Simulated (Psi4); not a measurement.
Run report: SiCl₂F, property calculation

- system: SiCl₂F, multiplicity 2, SMILES F[Si](Cl)Cl
- method: B3LYP/aug-pcseg-1, UKS (Psi4 1.11)

The geometry comes from this level: GFN2-xTB.

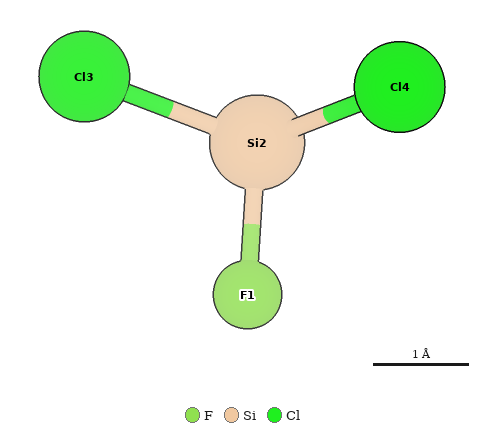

Figure 1. The structure (ball-and-stick view, seen at a tilt; atoms are numbered from 1 in the order of the input).

Input file (input.dat):
```
memory 1600 mb

molecule mol {
  0 2
  F      2.24559935    -0.71138740     1.71432175
  Si     0.11888267    -0.79788016    -0.48303289
  Cl    -3.18681524    -0.75439757     1.38278819
  Cl     0.82233322     2.26364623    -2.61409594
  units bohr
  symmetry c1
}

set {
  basis                aug-pcseg-1
  reference            uks
  puream               true
  scf_type             pk
  dft_radial_points    99
  dft_spherical_points 590
  maxiter              150
}

e, wfn = energy("b3lyp", return_wfn=True)
oeprop(wfn, "DIPOLE", "QUADRUPOLE", "MULLIKEN_CHARGES", "LOWDIN_CHARGES", title="B3LYP")
```

Launched with:
```bash
psi4 -n 1 input.dat output.dat
```

Output:
```
Psi4 1.11 release

   => Loading Basis Set <=

    Name: AUG-PCSEG-1
    Role: ORBITAL
    Keyword: BASIS

         ---------------------------------------------------------
                                   SCF
                              UKS Reference
                        1 Threads,   1525 MiB Core
         ---------------------------------------------------------

  ==> Geometry <==

    Molecular point group: c1
    Full point group: C1

    Geometry (in Bohr), charge = 0, multiplicity = 2:

       Center              X                  Y                   Z               Mass
    ------------   -----------------  -----------------  -----------------  -----------------
         F            2.559460416811    -0.856274878058     1.919618098894    18.998403162730
         SI           0.432743736811    -0.942767638058    -0.277736541106    27.976926534650
         CL          -2.872954173189    -0.899285048058     1.588084538894    34.968852682000
         CL           1.136194286811     2.118758751942    -2.408799591106    34.968852682000

  Running in c1 symmetry.

  Rotational constants: A =      0.18178  B =      0.08011  C =      0.05908 [cm^-1]
  Rotational constants: A =   5449.52940  B =   2401.54480  C =   1771.27634 [MHz]
  Nuclear repulsion =  267.856067090070155

  Charge       = 0
  Multiplicity = 2
  Electrons    = 57
  Nalpha       = 29
  Nbeta        = 28

  ==> Algorithm <==

  SCF Algorithm Type is PK.
  DIIS enabled.
  MOM disabled.
  Fractional occupation disabled.
  Guess Type is SAD.
  Energy threshold   = 1.00e-06
  Density threshold  = 1.00e-06
  Integral threshold = 1.00e-12

  ==> Primary Basis <==

  Basis Set: AUG-PCSEG-1
    Blend: AUG-PCSEG-1
    Number of shells: 42
    Number of basis functions: 104
    Number of Cartesian functions: 112
    Spherical Harmonics?: true
    Max angular momentum: 2

  ==> DFT Potential <==

   => LibXC <=

    Version 7.1.2

   => Composite Functional: B3LYP <=

    B3LYP Hyb-GGA Exchange-Correlation Functional

    Deriv               =              1
    GGA                 =           TRUE
    Meta                =          FALSE

    Exchange Hybrid     =           TRUE
    MP2 Hybrid          =          FALSE

   => Exchange Functionals <=

    0.0800   Slater exchange
    0.7200         Becke 88

   => Exact (HF) Exchange <=

    0.2000               HF

   => Correlation Functionals <=

    0.1900   Vosko, Wilk & Nusair (VWN5_RPA)
    0.8100   Lee, Yang & Parr

   => LibXC Density Thresholds  <==

    XC_HYB_GGA_XC_B3LYP:  1.00E-15

   => Molecular Quadrature <=

    Radial Scheme          =       TREUTLER
    Pruning Scheme         =           NONE
    Nuclear Scheme         =       TREUTLER

    Blocking Scheme        =         OCTREE
    BS radius alpha        =              1
    Pruning alpha          =              1
    Radial Points          =             99
    Spherical Points       =            590
    Total Points           =         228768
    Total Blocks           =           1801
    Max Points             =            256
    Max Functions          =            102
    Weights Tolerance      =       1.00E-15

  ==> Integral Setup <==

  Using in-core PK algorithm.
   Calculation information:
      Number of atoms:                   4
      Number of AO shells:              42
      Number of primitives:             91
      Number of atomic orbitals:       112
      Number of basis functions:       104

      Integral cutoff                 1.00e-12
      Number of threads:                 1

  Performing in-core PK
  Using 29817060 doubles for integral storage.
  We computed 379193 shell quartets total.
  Whereas there are 408156 unique shell quartets.

  ==> DiskJK: Disk-Based J/K Matrices <==

    J tasked:                  Yes
    K tasked:                  Yes
    wK tasked:                  No
    Memory [MiB]:              892
    Schwarz Cutoff:          1E-12

  Cached 33.4% of DFT collocation blocks in 0.189 [GiB].

  Minimum eigenvalue in the overlap matrix is 1.5430091956E-03.
  Reciprocal condition number of the overlap matrix is 2.3555002597E-04.
    Using symmetric orthogonalization.

  ==> Pre-Iterations <==

  SCF Guess: Superposition of Atomic Densities via on-the-fly atomic UHF (no occupation information).

   -------------------------
    Irrep   Nso     Nmo
   -------------------------
     A        104     104
   -------------------------
    Total     104     104
   -------------------------

  ==> Iterations <==

                        Total Energy        Delta E     RMS |[F,P]|

   @UKS iter SAD: -1309.72065689148189   -1.30972e+03   0.00000e+00
   @UKS iter   1: -1309.74452540505536   -2.38685e-02   4.56502e-03 DIIS/ADIIS
   @UKS iter   2: -1309.62357602681186    1.20949e-01   7.63325e-03 DIIS/ADIIS
   @UKS iter   3: -1309.83068129686876   -2.07105e-01   9.53756e-04 DIIS/ADIIS
   @UKS iter   4: -1309.83547325565632   -4.79196e-03   1.34893e-04 DIIS/ADIIS
   @UKS iter   5: -1309.83557262761883   -9.93720e-05   4.69758e-05 DIIS
   @UKS iter   6: -1309.83558707999805   -1.44524e-05   1.92498e-05 DIIS
   @UKS iter   7: -1309.83558973333561   -2.65334e-06   3.65271e-06 DIIS
   @UKS iter   8: -1309.83558985390368   -1.20568e-07   1.30788e-06 DIIS
   @UKS iter   9: -1309.83558986801177   -1.41081e-08   2.56407e-07 DIIS
  Energy and wave function converged.

  ==> Post-Iterations <==

   Electrons on quadrature grid:
      Nalpha   =   29.0000008126 ; deviation = 8.126e-07
      Nbeta    =   28.0000007945 ; deviation = 7.945e-07
      Ntotal   =   57.0000016071 ; deviation = 1.607e-06

   @Spin Contamination Metric:   1.484619819E-03
   @S^2 Expected:                7.500000000E-01
   @S^2 Observed:                7.514846198E-01
   @S   Expected:                5.000000000E-01
   @S   Observed:                5.000000000E-01

    Orbital Energies [Eh]
    ---------------------

    Alpha Occupied:

       1A   -101.539374     2A   -101.539365     3A    -66.237016
       4A    -24.697490     5A     -9.480901     6A     -9.480895
       7A     -7.247654     8A     -7.247647     9A     -7.240822
      10A     -7.240817    11A     -7.240215    12A     -7.240208
      13A     -5.397704    14A     -3.760762    15A     -3.760016
      16A     -3.759254    17A     -1.222692    18A     -0.878984
      19A     -0.857069    20A     -0.577583    21A     -0.491641
      22A     -0.485304    23A     -0.475016    24A     -0.429991
      25A     -0.393158    26A     -0.376667    27A     -0.363612
      28A     -0.354640    29A     -0.261243

    Alpha Virtual:

      30A     -0.018703    31A     -0.005742    32A     -0.001295
      33A      0.007312    34A      0.023968    35A      0.032291
      36A      0.041686    37A      0.053027    38A      0.066357
      39A      0.066612    40A      0.070426    41A      0.076170
      42A      0.099959    43A      0.107512    44A      0.111455
      45A      0.130678    46A      0.133687    47A      0.147870
      48A      0.164672    49A      0.177079    50A      0.182039
      51A      0.199259    52A      0.212037    53A      0.213137
      54A      0.229578    55A      0.234920    56A      0.241996
      57A      0.252900    58A      0.261901    59A      0.280801
      60A      0.285946    61A      0.300662    62A      0.329561
      63A      0.339508    64A      0.344510    65A      0.461450
      66A      0.471230    67A      0.475436    68A      0.492816
      69A      0.508360    70A      0.564143    71A      0.568988
      72A      0.594534    73A      0.597801    74A      0.663404
      75A      0.668055    76A      0.726382    77A      0.744987
      78A      0.752734    79A      0.784781    80A      0.811693
      81A      0.843600    82A      0.872855    83A      0.886507
      84A      0.890556    85A      0.895787    86A      0.905056
      87A      0.908131    88A      0.916458    89A      0.921021
      90A      0.954697    91A      0.970439    92A      0.998290
      93A      1.015330    94A      1.245174    95A      1.303301
      96A      1.312454    97A      1.368129    98A      1.835482
      99A      2.425203   100A      2.779450   101A      2.785600
     102A      2.810344   103A      2.856606   104A      3.073855

    Beta Occupied:

       1A   -101.538259     2A   -101.538250     3A    -66.233190
       4A    -24.695171     5A     -9.479855     6A     -9.479848
       7A     -7.245150     8A     -7.245144     9A     -7.239602
      10A     -7.239596    11A     -7.239409    12A     -7.239404
      13A     -5.392766    14A     -3.756943    15A     -3.756166
      16A     -3.751800    17A     -1.217616    18A     -0.872757
      19A     -0.851047    20A     -0.566773    21A     -0.482297
      22A     -0.481769    23A     -0.465127    24A     -0.422311
      25A     -0.384867    26A     -0.373688    27A     -0.359238
      28A     -0.352639

    Beta Virtual:

      29A     -0.145632    30A     -0.006619    31A     -0.001380
      32A      0.004288    33A      0.010901    34A      0.026113
      35A      0.036369    36A      0.052639    37A      0.056884
      38A      0.066535    39A      0.066892    40A      0.071200
      41A      0.077002    42A      0.100107    43A      0.109522
      44A      0.113872    45A      0.132376    46A      0.134483
      47A      0.149715    48A      0.170765    49A      0.179268
      50A      0.184719    51A      0.208599    52A      0.214519
      53A      0.215954    54A      0.234753    55A      0.237126
      56A      0.243273    57A      0.256346    58A      0.263019
      59A      0.286687    60A      0.286838    61A      0.301662
      62A      0.331964    63A      0.349018    64A      0.354886
      65A      0.467971    66A      0.475200    67A      0.480444
      68A      0.497703    69A      0.517730    70A      0.571682
      71A      0.583266    72A      0.596208    73A      0.599748
      74A      0.670990    75A      0.678649    76A      0.729206
      77A      0.749483    78A      0.756568    79A      0.788194
      80A      0.825089    81A      0.847477    82A      0.877159
      83A      0.892582    84A      0.892674    85A      0.899921
      86A      0.908281    87A      0.911533    88A      0.921379
      89A      0.931817    90A      0.960802    91A      0.978289
      92A      1.006318    93A      1.020665    94A      1.253927
      95A      1.309156    96A      1.318554    97A      1.370497
      98A      1.838082    99A      2.428236   100A      2.782801
     101A      2.787120   102A      2.814836   103A      2.857384
     104A      3.078822

    Final Occupation by Irrep:
              A
    DOCC [    28 ]
    SOCC [     1 ]
    NA   [    29 ]
    NB   [    28 ]

  @UKS Final Energy: -1309.83558986801177

   => Energetics <=

    Nuclear Repulsion Energy =            267.8560670900701552
    One-Electron Energy =               -2344.7392751688630597
    Two-Electron Energy =                 837.9558793410938051
    DFT Exchange-Correlation Energy =     -70.9082611303127379
    Empirical Dispersion Energy =           0.0000000000000000
    VV10 Nonlocal Energy =                  0.0000000000000000
    Total Energy =                      -1309.8355898680117662

  UHF NO Occupations:
  HONO-2 :   27  A 1.9999387
  HONO-1 :   28  A 1.9994389
  HONO-0 :   29  A 1.0000000
  LUNO+0 :   30  A 0.0005611
  LUNO+1 :   31  A 0.0000613
  LUNO+2 :   32  A 0.0000402
  LUNO+3 :   33  A 0.0000297

Computation Completed

Properties will be evaluated at   0.000000,   0.000000,   0.000000 [a0]

Properties computed using the SCF density matrix

 Multipole Moments:

 ------------------------------------------------------------------------------------
     Multipole            Electronic (a.u.)      Nuclear  (a.u.)        Total (a.u.)
 ------------------------------------------------------------------------------------

 L = 1.  Multiply by 2.5417464519 to convert [e a0] to [Debye]
 Dipole X            :          0.2413378           -0.4313620           -0.1900242
 Dipole Y            :         -0.0108752           -0.1741679           -0.1850431
 Dipole Z            :          0.2337354           -0.5639046           -0.3301692
 Magnitude           :                                                    0.4235113

 ------------------------------------------------------------------------------------

	total time  =         15 seconds =       0.25 minutes

Properties will be evaluated at   0.000000,   0.000000,   0.000000 [a0]

Properties computed using the B3LYP density matrix

 Multipole Moments:

 ------------------------------------------------------------------------------------
     Multipole            Electronic (a.u.)      Nuclear  (a.u.)        Total (a.u.)
 ------------------------------------------------------------------------------------

 L = 1.  Multiply by 2.5417464519 to convert [e a0] to [Debye]
 Dipole X            :          0.2413378           -0.4313620           -0.1900242
 Dipole Y            :         -0.0108752           -0.1741679           -0.1850431
 Dipole Z            :          0.2337354           -0.5639046           -0.3301692
 Magnitude           :                                                    0.4235113

 L = 2.  Multiply by 1.3450342976 to convert [e a0^2] to [Debye ang]
 Quadrupole XX       :       -256.6606681          223.8409320          -32.8197361
 Quadrupole XY       :        -59.4216601           59.4096575           -0.0120026
 Quadrupole XZ       :         80.4870732          -81.5530571           -1.0659838
 Quadrupole YY       :       -140.2378763          109.1056997          -31.1321766
 Quadrupole YZ       :        122.6343824         -122.1684127            0.4659697
 Quadrupole ZZ       :       -208.2402770          175.7579046          -32.4823725
 Traceless XX        :        -54.9477276           54.2727532           -0.6749744
 Traceless YY        :         61.4750642          -60.4624791            1.0125851
 Traceless ZZ        :         -6.5273366            6.1897258           -0.3376108

 ------------------------------------------------------------------------------------
  Mulliken Charges: (a.u.)
   Center  Symbol    Alpha    Beta     Spin     Total
       1     F     4.71248  4.71990 -0.00743 -0.43238
       2    SI     6.85638  5.93489  0.92149  1.20873
       3    CL     8.71560  8.67263  0.04297 -0.38824
       4    CL     8.71554  8.67258  0.04296 -0.38811

   Total alpha = 29.00000, Total beta = 28.00000, Total charge = -0.00000

  Lowdin Charges: (a.u.)
   Center  Symbol    Alpha    Beta     Spin     Total
       1     F     4.82908  4.73125  0.09783 -0.56033
       2    SI     6.94451  6.36552  0.57900  0.68997
       3    CL     8.61323  8.45162  0.16161 -0.06485
       4    CL     8.61318  8.45161  0.16157 -0.06478

  Total alpha = 29.00000, Total beta = 28.00000, Total charge = -0.00000

    Psi4 run time: 0:00:15.17
```

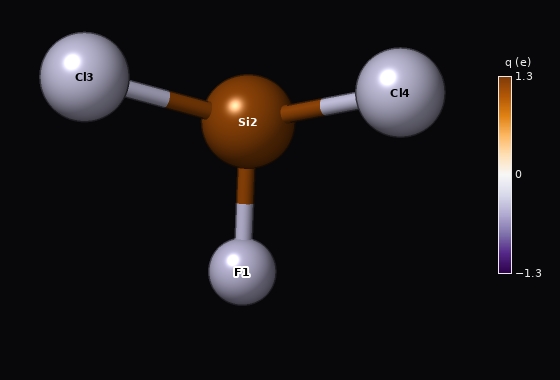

Figure 2. Mulliken charges, as the colour of each atom (ball-and-stick view, seen at a tilt; atoms are numbered from 1 in the order of the input). By element: F −0.43, Si +1.21 and Cl −0.39 e.

Results in brief:

- outcome: converged
- total energy: −1309.835590 hartree
- basis functions: 104
- ⟨S²⟩: 0.751
- dipole moment: 1.08 D
- hardware: 1 thread of Intel Xeon (Sapphire Rapids), 16 GiB of memory available, shared host
- wall time: 17 s
- peak memory: 0.64 GiB
